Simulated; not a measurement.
# Ta2W: one candidate of a structure search, part 2 of 2

The task: take a trial cell of Ta2W to zero force and stress.

DFT PBE, scalar-relativistic, plane waves, PAW. Earlier steps stand in the parts before.

**4. Full relaxation**

The end of the coarse run is made exact in the group found at a tolerance of 0.06 Å and reduced to its primitive cell.

input.yaml

```yaml
crystal:
  lattice:
    - [3.0966549306, 0.0, 0.0]
    - [-1.5483274653, 2.6817818367, 0.0]
    - [0.0, 0.0, 6.4889676683]
  atoms:
    - { symbol: Ta, position: [0.3333333333, 0.6666666667, 0.6761162117] }
    - { symbol: Ta, position: [0.6666666667, 0.3333333333, 0.3238837883] }
    - { symbol: W, position: [0.0, 0.0, 0.0] }
basis:
  ecutwfc: 420
kpoints:
  mp_grid: { grid: [18, 18, 8] }
hamiltonian:
  xc: pbe
scf:
  occupations: { method: gaussian, width: 0.1 }
output:
  forces: true
  stress: true
  eigenvalues: true
  write_density: true
  write_potential: true
  elf: true
  volumetric_format: npy
relax:
  adjacent_minimum: "off"
  f_tol: 0.01
  max_steps: 80
  cell: { stress_tol: 0.05 }
```

Run with:

```bash
> dft run input.yaml --threads 1 --pin off --max-ram 2560MiB --backend cpu --events-out ev --progress --plain --runs-dir out
```

Log:

```text
Warning: RAYON_NUM_THREADS=1 ignored (pool sized by the plan → 1); use --threads N
Engine: dft, x86_64-unknown-linux-gnu
Pseudopotentials: kind: paw
Pseudopotential: Ta, paw, valence charge 13, recommended cutoff 420 eV (normal), Ta.paw
Pseudopotential: W, paw, valence charge 14, recommended cutoff 420 eV (normal), W.paw
Functional definition: PBE
  parameter kappa = 0.804
  parameter beta = 0.06672455060314922
  exchange = pbe_x(kappa = kappa, mu = beta*pi^2/3)
  correlation = pbe_c(beta = beta)
Crystal: 3 atoms, lattice volume = 53.888 Å³
Basis set: ecut = 420 eV, 1041 PW (Γ), exchange–correlation on 48×48×90 points (8 copies of the dense FFT grid, shifted against one another)
Bands: 24, of which v1, the nominal top of the filled ones, is band 20 counted from 1 (19 counted from 0)
Symmetry: 12 space group operations
Space group: P-3m1 (ITA 164), of the structure as read, at distance tolerance 3.8e-5 Å
k-points: 266 of 2592
Non-local potential: Ta, projectors of the file, l = 0: 3, l = 1: 2, l = 2: 2, l = 3: 1
Non-local potential: W, projectors of the file, l = 0: 3, l = 1: 2, l = 2: 2, l = 3: 1
PAW form: soft (Blöchl's): semilocal exchange-correlation on the pseudo side does not see the compensation charge
PAW one-centre angular grid: Ta, 590 points (default); XC on 64 Gauss nodes
PAW one-centre angular grid: W, 590 points (default); XC on 64 Gauss nodes
Initial density: superposition of atomic densities (neutral atoms: chi_scale 0, normalization atom), corrected by the library's trained network
Initial wavefunctions: pseudopotential atomic-orbital guess
Functional: x = pbe(κ = 0.804, μ = 0.2195149727645171), c = pbe(β = 0.06672455060314922)
SCF iter   1: F=—  HF=-30248.442152 eV  |F-HF|=—  |Δ(HF+E_count)|=         —  Δρ=1.05e-2  dr2=2.38e-1  ethr=1.77e-3  ⟨swp⟩=4.7  Hψ=27111  notcnv=0
preconditioner: auto → Kerker (q_TF=auto, 2.596 Å⁻¹)  [metal: Δε(μ)=0.012 eV  Ē_g=4.175 eV  σ=0.100 eV  W_gap=0.07  n_scr=22 (ndim 8)  ℏωp=20.2 eV  f_vac=0.000  D(μ)=2.84/eV (n_scr^D=36)]
SCF iter   2: F=—  HF=-30248.423387 eV  |F-HF|=—  |Δ(HF+E_count)|=   1.88e-2  Δρ=4.26e-3  dr2=1.15e-2  ethr=5.95e-4  ⟨swp⟩=1.0  Hψ=8513  notcnv=0
SCF iter   3: F=—  HF=-30248.421441 eV  |F-HF|=—  |Δ(HF+E_count)|=   1.95e-3  Δρ=2.23e-3  dr2=4.92e-3  ethr=2.87e-5  ⟨swp⟩=1.4  Hψ=7114  notcnv=0
SCF iter   4: F=—  HF=-30248.420420 eV  |F-HF|=—  |Δ(HF+E_count)|=   1.02e-3  Δρ=3.13e-4  dr2=5.72e-5  ethr=1.23e-5  ⟨swp⟩=2.0  Hψ=8206  notcnv=0
SCF iter   5: F=—  HF=-30248.420373 eV  |F-HF|=—  |Δ(HF+E_count)|=   4.77e-5  Δρ=1.05e-4  dr2=1.88e-5  ethr=1.43e-7  ⟨swp⟩=2.0  Hψ=8529  notcnv=0
SCF iter   6: F=—  HF=-30248.420371 eV  |F-HF|=—  |Δ(HF+E_count)|=   1.68e-6  Δρ=1.55e-5  dr2=2.17e-7  ethr=4.70e-8  ⟨swp⟩=2.0  Hψ=7476  notcnv=0
SCF iter   7: F=-30248.420371 eV  HF=-30248.420371 eV  |F-HF|=3.47e-9  |Δ(HF+E_count)|=   5.14e-8  Δρ=3.16e-6  dr2=6.81e-9  ethr=2.50e-10  ⟨swp⟩=9.3  Hψ=42208  notcnv=0
SCF 1 converged in 7 iterations: F = -30248.420371 eV  dr2 = 6.81e-9
relax step   1: F+E_penalty+E_count = -30248.42037097 eV  Δ(F+E_penalty+E_count) = +0.000e0 eV  max|allowed force component| = 1.384e-1 eV/Å  Δτ_max = 0.0000 Å  P = +0.452 GPa  Ω = 53.888 Å³  (7 SCF iters, dr2 threshold 1.00e-7 eV, accepted)
Crystal: 3 atoms, lattice volume = 54.403 Å³
Initial density: handed on by an earlier stage of this run
Initial wavefunctions: those handed on with the density
iter 1 solved again at ethr=6.54e-4 eV; its pass at ethr=3.10e-3 eV (dr2=2.62e-1 eV) is discarded
SCF iter   1: F=—  HF=-30248.434316 eV  |F-HF|=—  |Δ(HF+E_count)|=         —  Δρ=8.98e-3  dr2=2.59e-1  ethr=6.54e-4  ⟨swp⟩=1.0  Hψ=35976  notcnv=0
preconditioner: auto → Kerker (q_TF=auto, 2.592 Å⁻¹)  [metal: Δε(μ)=0.009 eV  Ē_g=4.136 eV  σ=0.100 eV  W_gap=0.05  n_scr=22 (ndim 8)  ℏωp=20.1 eV  f_vac=0.000  D(μ)=2.89/eV (n_scr^D=36)]
SCF iter   2: F=—  HF=-30248.414955 eV  |F-HF|=—  |Δ(HF+E_count)|=   1.94e-2  Δρ=2.94e-3  dr2=1.22e-2  ethr=6.47e-4  ⟨swp⟩=1.8  Hψ=7063  notcnv=0
SCF iter   3: F=—  HF=-30248.412824 eV  |F-HF|=—  |Δ(HF+E_count)|=   2.13e-3  Δρ=1.57e-3  dr2=6.31e-3  ethr=3.04e-5  ⟨swp⟩=1.8  Hψ=7568  notcnv=0
SCF iter   4: F=—  HF=-30248.411770 eV  |F-HF|=—  |Δ(HF+E_count)|=   1.05e-3  Δρ=3.49e-4  dr2=9.58e-5  ethr=1.58e-5  ⟨swp⟩=2.0  Hψ=8294  notcnv=0
SCF iter   5: F=—  HF=-30248.411726 eV  |F-HF|=—  |Δ(HF+E_count)|=   4.35e-5  Δρ=1.65e-4  dr2=6.52e-5  ethr=2.40e-7  ⟨swp⟩=2.0  Hψ=8578  notcnv=0
SCF iter   6: F=—  HF=-30248.411721 eV  |F-HF|=—  |Δ(HF+E_count)|=   5.10e-6  Δρ=4.87e-5  dr2=5.40e-6  ethr=1.63e-7  ⟨swp⟩=1.4  Hψ=6608  notcnv=0
SCF iter   7: F=-30248.411720 eV  HF=-30248.411720 eV  |F-HF|=2.29e-7  |Δ(HF+E_count)|=   6.22e-7  Δρ=1.12e-5  dr2=2.49e-7  ethr=7.50e-10  ⟨swp⟩=8.6  Hψ=42942  notcnv=0
SCF 2 converged in 7 iterations: F = -30248.411720 eV  dr2 = 2.49e-7
relax step   2: F+E_penalty+E_count = -30248.41172019 eV  Δ(F+E_penalty+E_count) = +8.651e-3 eV  max|allowed force component| = 3.145e-1 eV/Å  Δτ_max = 0.0303 Å  P = -1.026 GPa  Ω = 54.403 Å³  energy of the carried Pulay correction = -1.889e-4 eV  (7 SCF iters, dr2 threshold 3.00e-7 eV, rejected (line search))
Crystal: 3 atoms, lattice volume = 54.012 Å³
iter 1 solved again at ethr=3.50e-4 eV; its pass at ethr=3.10e-3 eV (dr2=1.40e-1 eV) is discarded
SCF iter   1: F=—  HF=-30248.434521 eV  |F-HF|=—  |Δ(HF+E_count)|=         —  Δρ=6.65e-3  dr2=1.42e-1  ethr=3.50e-4  ⟨swp⟩=1.0  Hψ=34992  notcnv=0
preconditioner: auto → Kerker (q_TF=auto, 2.595 Å⁻¹)  [metal: Δε(μ)=0.002 eV  Ē_g=4.150 eV  σ=0.100 eV  W_gap=0.01  n_scr=22 (ndim 8)  ℏωp=20.2 eV  f_vac=0.000  D(μ)=3.01/eV (n_scr^D=36)]
SCF iter   2: F=—  HF=-30248.424115 eV  |F-HF|=—  |Δ(HF+E_count)|=   1.04e-2  Δρ=2.05e-3  dr2=5.37e-3  ethr=3.50e-4  ⟨swp⟩=1.7  Hψ=6855  notcnv=0
SCF iter   3: F=—  HF=-30248.423146 eV  |F-HF|=—  |Δ(HF+E_count)|=   9.69e-4  Δρ=1.10e-3  dr2=2.91e-3  ethr=1.34e-5  ⟨swp⟩=1.9  Hψ=7705  notcnv=0
SCF iter   4: F=—  HF=-30248.422642 eV  |F-HF|=—  |Δ(HF+E_count)|=   5.04e-4  Δρ=2.08e-4  dr2=2.81e-5  ethr=7.27e-6  ⟨swp⟩=2.0  Hψ=8339  notcnv=0
SCF iter   5: F=—  HF=-30248.422600 eV  |F-HF|=—  |Δ(HF+E_count)|=   4.17e-5  Δρ=8.80e-5  dr2=1.80e-5  ethr=7.02e-8  ⟨swp⟩=2.2  Hψ=9165  notcnv=0
SCF iter   6: F=—  HF=-30248.422598 eV  |F-HF|=—  |Δ(HF+E_count)|=   2.00e-6  Δρ=1.95e-5  dr2=7.06e-7  ethr=4.49e-8  ⟨swp⟩=1.5  Hψ=6730  notcnv=0
SCF iter   7: F=—  HF=-30248.422599 eV  |F-HF|=—  |Δ(HF+E_count)|=   4.91e-7  Δρ=3.33e-6  dr2=1.20e-8  ethr=1.76e-9  ⟨swp⟩=1.7  Hψ=6926  notcnv=0
SCF iter   8: F=—  HF=-30248.422599 eV  |F-HF|=—  |Δ(HF+E_count)|=   1.75e-9  Δρ=5.18e-7  dr2=1.90e-10  ethr=3.01e-11  ⟨swp⟩=2.3  Hψ=9195  notcnv=0
SCF iter   9: F=-30248.422599 eV  HF=-30248.422599 eV  |F-HF|=0.00e0  |Δ(HF+E_count)|=  3.64e-11  Δρ=6.82e-8  dr2=2.19e-12  ethr=1.00e-12  ⟨swp⟩=6.3  Hψ=30145  notcnv=0
SCF 3 converged in 9 iterations: F = -30248.422599 eV  dr2 = 2.19e-12
relax step   3: F+E_penalty+E_count = -30248.42259857 eV  Δ(F+E_penalty+E_count) = -2.228e-3 eV  max|allowed force component| = 5.987e-4 eV/Å  Δτ_max = 0.0087 Å  P = +0.030 GPa  Ω = 54.012 Å³  energy of the carried Pulay correction = -4.560e-5 eV  (9 SCF iters, accepted)
Crystal: 3 atoms, lattice volume = 54.055 Å³
iter 1 solved again at ethr=1.03e-6 eV; its pass at ethr=3.10e-3 eV (dr2=4.11e-4 eV) is discarded
SCF iter   1: F=—  HF=-30248.422679 eV  |F-HF|=—  |Δ(HF+E_count)|=         —  Δρ=3.78e-4  dr2=4.12e-4  ethr=1.03e-6  ⟨swp⟩=2.0  Hψ=34539  notcnv=0
preconditioner: auto → Kerker (q_TF=auto, 2.595 Å⁻¹)  [metal: Δε(μ)=0.004 eV  Ē_g=4.157 eV  σ=0.100 eV  W_gap=0.02  n_scr=22 (ndim 8)  ℏωp=20.2 eV  f_vac=0.000  D(μ)=2.85/eV (n_scr^D=36)]
SCF iter   2: F=—  HF=-30248.422649 eV  |F-HF|=—  |Δ(HF+E_count)|=   3.04e-5  Δρ=1.20e-4  dr2=1.01e-5  ethr=1.03e-6  ⟨swp⟩=1.8  Hψ=6972  notcnv=0
SCF iter   3: F=—  HF=-30248.422614 eV  |F-HF|=—  |Δ(HF+E_count)|=   3.43e-5  Δρ=6.49e-5  dr2=7.22e-6  ethr=2.52e-8  ⟨swp⟩=2.1  Hψ=8999  notcnv=0
SCF iter   4: F=—  HF=-30248.422613 eV  |F-HF|=—  |Δ(HF+E_count)|=   9.66e-7  Δρ=1.65e-5  dr2=2.73e-7  ethr=1.81e-8  ⟨swp⟩=2.0  Hψ=7915  notcnv=0
SCF iter   5: F=—  HF=-30248.422613 eV  |F-HF|=—  |Δ(HF+E_count)|=   5.40e-8  Δρ=6.04e-6  dr2=8.67e-8  ethr=1.76e-10  ⟨swp⟩=9.4  Hψ=41242  notcnv=0
SCF iter   6: F=-30248.422613 eV  HF=-30248.422613 eV  |F-HF|=1.29e-8  |Δ(HF+E_count)|=   6.31e-9  Δρ=2.54e-6  dr2=1.35e-8  ethr=1.76e-10  ⟨swp⟩=7.1  Hψ=33215  notcnv=0
SCF 4 converged in 6 iterations: F = -30248.422613 eV  dr2 = 1.35e-8
relax step   4: F+E_penalty+E_count = -30248.42261327 eV  Δ(F+E_penalty+E_count) = -1.470e-5 eV  max|allowed force component| = 6.508e-3 eV/Å  Δτ_max = 0.0004 Å  P = -0.091 GPa  Ω = 54.055 Å³  energy of the carried Pulay correction = -6.137e-5 eV  (6 SCF iters, dr2 threshold 7.05e-8 eV, accepted)
Crystal: 3 atoms, lattice volume = 54.019 Å³
iter 1 solved again at ethr=3.88e-7 eV; its pass at ethr=3.10e-3 eV (dr2=1.55e-4 eV) is discarded
SCF iter   1: F=—  HF=-30248.422686 eV  |F-HF|=—  |Δ(HF+E_count)|=         —  Δρ=2.17e-4  dr2=1.55e-4  ethr=3.88e-7  ⟨swp⟩=1.2  Hψ=30441  notcnv=0
preconditioner: auto → Kerker (q_TF=auto, 2.595 Å⁻¹)  [metal: Δε(μ)=0.006 eV  Ē_g=4.158 eV  σ=0.100 eV  W_gap=0.04  n_scr=22 (ndim 8)  ℏωp=20.2 eV  f_vac=0.000  D(μ)=2.87/eV (n_scr^D=36)]
SCF iter   2: F=—  HF=-30248.422679 eV  |F-HF|=—  |Δ(HF+E_count)|=   7.21e-6  Δρ=5.52e-5  dr2=4.06e-6  ethr=3.88e-7  ⟨swp⟩=1.7  Hψ=6865  notcnv=0
SCF iter   3: F=—  HF=-30248.422643 eV  |F-HF|=—  |Δ(HF+E_count)|=   3.55e-5  Δρ=3.08e-5  dr2=2.18e-6  ethr=1.02e-8  ⟨swp⟩=1.6  Hψ=7475  notcnv=0
SCF iter   4: F=-30248.422643 eV  HF=-30248.422643 eV  |F-HF|=1.01e-8  |Δ(HF+E_count)|=   3.78e-7  Δρ=5.09e-6  dr2=1.83e-8  ethr=9.95e-11  ⟨swp⟩=7.4  Hψ=43697  notcnv=0
SCF 5 converged in 4 iterations: F = -30248.422643 eV  dr2 = 1.83e-8
relax step   5: F+E_penalty+E_count = -30248.42264275 eV  Δ(F+E_penalty+E_count) = -2.948e-5 eV  max|allowed force component| = 2.838e-3 eV/Å  Δτ_max = 0.0003 Å  P = +0.032 GPa  Ω = 54.019 Å³  energy of the carried Pulay correction = -4.819e-5 eV  (4 SCF iters, dr2 threshold 3.98e-8 eV, accepted)
Initial wavefunctions: pseudopotential atomic-orbital guess (no wavefunctions were taken with the density)
iter 1 solved again at ethr=3.89e-8 eV; its pass at ethr=3.10e-3 eV (dr2=1.56e-5 eV) is discarded
SCF iter   1: F=—  HF=-30248.422707 eV  |F-HF|=—  |Δ(HF+E_count)|=         —  Δρ=1.23e-4  dr2=1.91e-7  ethr=3.89e-8  ⟨swp⟩=3.8  Hψ=43531  notcnv=0
preconditioner: auto → Kerker (q_TF=auto, 2.595 Å⁻¹)  [metal: Δε(μ)=0.006 eV  Ē_g=4.158 eV  σ=0.100 eV  W_gap=0.03  n_scr=22 (ndim 8)  ℏωp=20.2 eV  f_vac=0.000  D(μ)=2.87/eV (n_scr^D=36)]
SCF iter   2: F=—  HF=-30248.422686 eV  |F-HF|=—  |Δ(HF+E_count)|=   2.15e-5  Δρ=6.24e-5  dr2=5.73e-8  ethr=4.79e-10  ⟨swp⟩=2.0  Hψ=7831  notcnv=0
SCF iter   3: F=—  HF=-30248.422690 eV  |F-HF|=—  |Δ(HF+E_count)|=   3.73e-6  Δρ=1.72e-6  dr2=2.03e-9  ethr=1.43e-10  ⟨swp⟩=1.0  Hψ=6386  notcnv=0
SCF iter   4: F=—  HF=-30248.422690 eV  |F-HF|=—  |Δ(HF+E_count)|=  1.82e-10  Δρ=8.03e-7  dr2=8.55e-10  ethr=5.08e-12  ⟨swp⟩=2.0  Hψ=8283  notcnv=0
SCF iter   5: F=—  HF=-30248.422690 eV  |F-HF|=—  |Δ(HF+E_count)|=  1.02e-10  Δρ=3.28e-7  dr2=1.34e-10  ethr=2.14e-12  ⟨swp⟩=1.1  Hψ=6462  notcnv=0
SCF iter   6: F=-30248.422690 eV  HF=-30248.422690 eV  |F-HF|=2.91e-11  |Δ(HF+E_count)|=  1.82e-11  Δρ=1.11e-7  dr2=1.53e-11  ethr=1.00e-12  ⟨swp⟩=6.0  Hψ=27202  notcnv=0
SCF 6 converged in 6 iterations: F = -30248.422690 eV  dr2 = 1.53e-11
relax step   6: F+E_penalty+E_count = -30248.42268962 eV  Δ(F+E_penalty+E_count) = -4.687e-5 eV  max|allowed force component| = 2.779e-3 eV/Å  Δτ_max = 0.0000 Å  P = +0.033 GPa  Ω = 54.019 Å³  stress off target by 4.18e-2 GPa  SCF on the basis re-selected at this cell (its energy is not comparable with the rows above)  (6 SCF iters)
basis re-selected at this cell: Δ(F+E_penalty+E_count) = -4.687e-5 eV, ΔP = +0.001 GPa vs the last step (what re-selecting the basis moved, of the pressure what is left beyond the Pulay correction that the steps carried, after the strain that the cell walked since its last selection, with what the two solves' SCF thresholds leave and, on support functions, any second-order correction that the steps lacked; it is no measure of the basis error at this ecutwfc). This SCF's stress stands 4.18e-2 GPa from its target on what of the cell is left free (relax.cell.stress_tol is 5.00e-2 GPa) and its largest allowed force component is 2.78e-3 eV/Å (relax.f_tol is 1.00e-2 eV/Å): within both
SCF converged after 6 iterations
Free energy (F): -30248.422690 eV
Harris-Foulkes:  -30248.422690 eV  (|F-HF|=2.91e-11)
Internal energy: -30248.408359 eV  (E = F + TS)
E sigma→0 (E₀):  -30248.415524 eV
Entropy (-TS):   -0.014331 eV (-4.777 meV/atom)
Fermi energy:    18.937656 eV
--- Per-component energies (eV) ---
  E_band       = -326.981323
  E_kinetic    = 1180.326647
  E_local      = -1844.523012  (includes V_loc(G=0)·N_el)
  E_nonlocal   = 31.344837
  E_hartree    = 651.165905
  E_xc         = -702.782197
  E_vxc        = -645.502178  (∫ρ·V_xc dr)
  E_paw        = -25355.865809  (= ΣΔE_a)
  E_vpaw       = -350.959698  (= ΣTr[D̂ρ^β])
  E_aug_tail   = 0.000249  (compensation charges beyond the density's cutoff)
  E_ewald      = -4208.074980
  E_smearing   = -0.014331  (= −TS)
  E_closure    = 0.000000  (closes the sum)
  Σ components = -30248.422690   (vs F -30248.422690, Δ=0.00e0)
--- Forces (eV/Å), atoms counted from 1 ---
  atom   1  Ta     0.00000000     0.00000000    -0.00277930
  atom   2  Ta    -0.00000000    -0.00000000     0.00277930
  atom   3  W     -0.00000000    -0.00000000     0.00000000
  max |Σ_I F_I| component: 1.31e-31 eV/Å
--- Stress (GPa, compression-positive) ---
        0.028109      -0.000000      -0.000000
       -0.000000       0.028109      -0.000000
       -0.000000      -0.000000       0.041848
  P = ⅓ Tr σ = 0.0327 GPa (0.327 kbar)
--- Band table (eV; the first three rows and the last of 266) ---
  k-point 0: bands = ["-54.3073", "-48.3741", "-48.3179", "-18.6219", "-18.4175", "-18.4175", "-15.2141", "-14.6664", "-14.6664", "-14.5601", "-14.5601", "-14.5467", "10.7188", "14.1165", "14.3113", "17.9627", "17.9627", "18.5425", "18.5425", "18.7526", "19.4061", "19.4061", "19.7862", "21.1169"]
  k-point 1: bands = ["-54.3073", "-48.3743", "-48.3177", "-18.6231", "-18.4175", "-18.4175", "-15.2012", "-14.6655", "-14.6655", "-14.5610", "-14.5610", "-14.5591", "10.8081", "13.8603", "14.3710", "18.0100", "18.0100", "18.4877", "18.4877", "18.7224", "19.4959", "19.4959", "20.0929", "20.9866"]
  k-point 2: bands = ["-54.3073", "-48.3748", "-48.3172", "-18.6258", "-18.4175", "-18.4175", "-15.1677", "-14.6633", "-14.6633", "-14.5912", "-14.5632", "-14.5632", "11.0698", "13.3396", "14.3850", "18.1105", "18.1105", "18.4281", "18.4281", "18.8173", "19.6433", "19.6433", "20.5581", "20.7814"]
  k-point 265: bands = ["-54.2791", "-48.3046", "-48.3046", "-18.7220", "-18.7220", "-18.5359", "-15.0974", "-15.0974", "-15.0615", "-14.9107", "-14.7147", "-14.7147", "16.1407", "16.1710", "16.1710", "16.4484", "16.4484", "16.7606", "17.9964", "17.9964", "18.4654", "21.3557", "21.6354", "21.6354"]
--- Relaxed structure (5 steps of the walk, 4 accepted, 1 SCFs on fresh bases) ---
  F+E_penalty+E_count = -30248.42268962 eV   max|allowed force component| = 2.779e-3 eV/Å   (the final SCF, on the basis selected at the relaxed cell)
  cell:  # Å, volume = 54.0189 Å³
    - [3.092764594948667, -1.178951953418677e-32, 1.4677779510784188e-18]
    - [-1.5463822974743335, 2.678412707150635, -7.338889755392109e-19]
    - [3.07569421913738e-18, 1.1470021296570521e-32, 6.521111615429597]
  atoms:
    - { symbol: Ta, position: [0.3333333333333333, 0.6666666666666666, 0.67747422193231] }
    - { symbol: Ta, position: [0.6666666666666666, 0.3333333333333333, 0.3225257780676899] }
    - { symbol: W, position: [4.944206757393557e-35, 1.595895781799961e-35, -8.911142545581908e-20] }
```

Run time: 2.4 min. Hardware: 1 thread of Intel Xeon at 2.70GHz, shared host; peak memory 0.59 GiB.

Relaxation path:

```
step  energy from step 1 (eV/cell)  largest force component (eV/Å)  pressure (GPa)  volume (Å³)
   1                        0.0000                          0.1384            0.45        53.89
   2                        0.0087                          0.3145           -1.03        54.40
   3                       -0.0022                          0.0006            0.03        54.01
   4                       -0.0022                          0.0065           -0.09        54.05
   5                       -0.0023                          0.0028            0.03        54.02
   6                       -0.0023                          0.0028            0.03        54.02
```

Step 1 is the start. Step 6 repeats the geometry before it on a plane-wave basis chosen anew for that cell, so its energy need not be comparable with the rows above. Step 2 was tried and not accepted.

|  | before | after | change |
| --- | --- | --- | --- |
| a (Å) | 3.097 | 3.093 | -0.1 % |
| b (Å) | 3.097 | 3.093 | -0.1 % |
| c (Å) | 6.489 | 6.521 | +0.5 % |
| volume (Å³/atom) | 17.96 | 18.01 | +0.2 % |
| shortest distance (Å) | 2.759 | 2.759 | 0.0 % |
| space group (0.01 Å) | P-3m1 | P-3m1 | same |

The run keeps the 12 symmetry operations of the start, so it could not have lowered the symmetry.

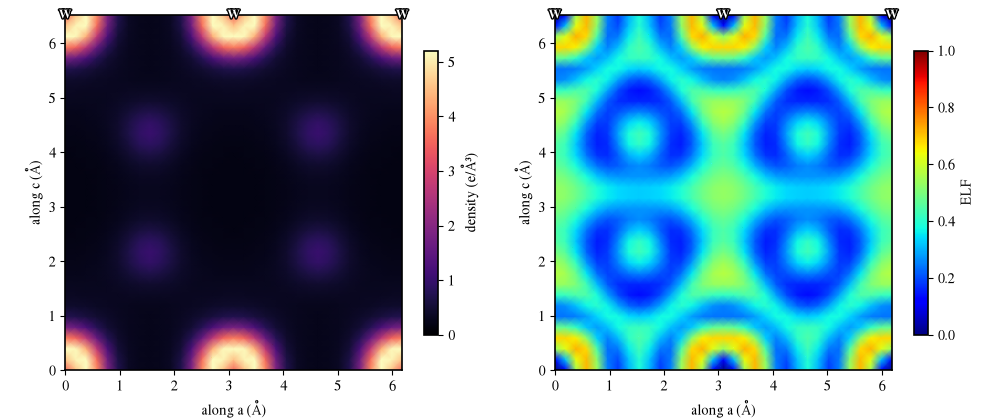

Density (left) and ELF (right) in a lattice plane of the grid's cell (edges 3.09 and 6.52 Å, at 0.000 of the third edge), which holds W. Only atoms in the plane are labelled. Both are smooth fields of the valence electrons: close to the nuclei they are not physical.

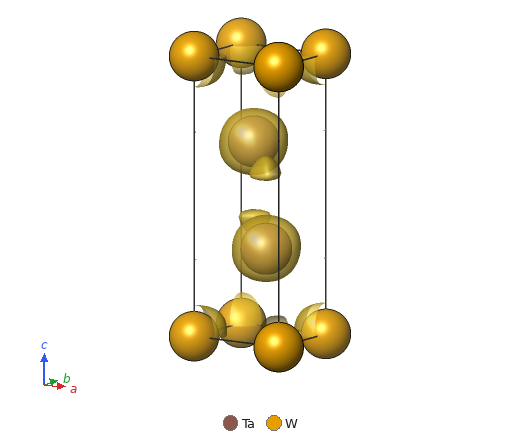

Surface of ELF = 0.57, drawn in one cell.

The highest ELF values outside the cores: 0.63 between the atoms, 1.8 Å from Ta.

**5. Summary of results**

What follows sums up all 2 parts. Changes of volume or cell count from the first structure of part 1.

```
                              quantity                                                                       value
symmetry at the end (tolerance 0.05 Å)                                                 space group P-3m1 (No. 164)
                     conventional cell  a = 3.093 Å, b = 3.093 Å, c = 6.521 Å, α = 90.00°, β = 90.00°, γ = 120.00°
                                volume                                                               18.01 Å³/atom
              energy over the elements                                                               +0.30 eV/atom
                       gap on the mesh                                                                none (metal)
```

In words: The space group P-3m1 (No. 164) is kept, and the volume per atom grows by 6.2 % from the first guess. With a positive formation energy it can't be a ground state. No finished test with a distortion of lower symmetry is shown, so the end may be a saddle point. The runs treat Ta, W without spin-orbit coupling.
